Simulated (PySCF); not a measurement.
**CH2N (SMILES [H]/[C]=N\[H]) at U-wB97X-V/STO-3G**

Aim: the energy change on altering one bond length of CH2N at U-wB97X-V/STO-3G, from 2 runs. 

The results are computed with PySCF 2.14.0.

9 further runs of the same task are left out: 9 set aside as unsound or not needed.

### 1 The system as given

The species is CH2N (4 atoms), meant as a doublet with charge 0. SMILES: `[H]/[C]=N\[H]`. Geometry: relaxed at GFN2-xTB.

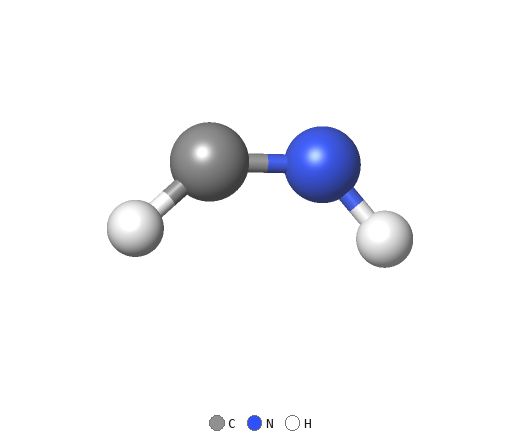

The structure, seen from a chosen angle (carbon grey, nitrogen blue, hydrogen white).

### 2 The energy at U-wB97X-V/STO-3G

calc.py reads:

```python
# [CH]=N
from pyscf import gto, dft

molecule = gto.M(
    atom='''
C        0.385180      -0.232320       0.515520
N        0.247250       0.607200      -0.344340
H       -0.141410      -1.107130       0.869550
H       -0.491010       0.732250      -1.040720
''',
    charge=0,
    spin=1,
    max_memory=1860,
    verbose=3,
    basis='sto-3g',
)

myscf = dft.UKS(molecule)
myscf.xc = 'wb97x-v'
myscf.nlcgrids.level = 1
myscf.grids.level = 5
myscf.conv_tol = 1e-10
myscf.kernel()
if not myscf.converged:
    myscf = myscf.newton().run(myscf.mo_coeff, myscf.mo_occ)

e_final = myscf.e_tot
print('E(%s) = %.9f' % ('WB97X-V', e_final))
```

Launch:

```bash
$ OMP_NUM_THREADS=1 python calc.py
```

Standard output:

```text
WARN: HOMO -0.0434014651910132 >= LUMO -0.0434014651910128

converged SCF energy = -92.6941038323607  <S^2> = 0.75339539  2S+1 = 2.0033925
E(WB97X-V) = -92.694103832
```

Run time: 13 s. Hardware: 1 thread of Arm Neoverse V1, shared host; peak memory 0.18 GiB.

### 3 The distorted shape

calc.py reads:

```python
from pyscf import gto, dft

mol = gto.Mole()
mol.atom = '''
C      1.271083    -0.382379     1.351168
N      1.133153     0.457141     0.491308
H      0.744493    -1.257189     1.705198
H     -0.491010     0.732250    -1.040720
'''
mol.basis = 'sto-3g'
mol.spin = 1
mol.verbose = 3
mol.max_memory = 1860
mol.build()

calc0 = dft.UKS(mol, xc='wb97x-v')
calc0.grids.level = 5
calc0.nlcgrids.level = 1
calc0.conv_tol = 1e-10
calc0.kernel()
if not calc0.converged:
    calc0 = calc0.newton().run(calc0.mo_coeff, calc0.mo_occ)

e_final = calc0.e_tot
print('E(%s) = %.9f' % ('WB97X-V', e_final))
```

Launch:

```bash
$ OMP_NUM_THREADS=1 python calc.py
```

Standard output:

```text
converged SCF energy = -92.6324300614953  <S^2> = 0.75129414  2S+1 = 2.0012937
E(WB97X-V) = -92.632430061
```

It took 14 s on 1 thread of Arm Neoverse V1, shared host; peak memory 0.18 GiB.

### 4 What came out

Level: U-wB97X-V/STO-3G.

| quantity | value |
| --- | --- |
| first shape: total energy | -92.69410 Eh |
| first shape: dipole moment | 1.89 D |
| first shape: HOMO energy (highest over α and β) | -5.42 eV |
| first shape: LUMO energy (lowest over α and β) | 4.37 eV |
| first shape: ⟨S²⟩ | 0.753 |
| distorted shape: total energy | -92.63243 Eh |
| distorted shape: dipole moment | 2.02 D |
| distorted shape: HOMO energy (highest over α and β) | -8.58 eV |
| distorted shape: LUMO energy (lowest over α and β) | 3.87 eV |
| distorted shape: ⟨S²⟩ | 0.751 |
| energy change with the N2–H4 bond stretched from 1.023 to 2.250 Å | 1.678 eV |

**Reading.** With the N2–H4 bond stretched from 1.023 to 2.250 Å the energy rises by 1.68 eV (162 kJ/mol). The first shape isn't relaxed at this level, so the change isn't measured from a minimum. The minimal basis adds a large error of its own. Mulliken charges (distorted shape) run from -0.13 on N2 to +0.15 on H3.
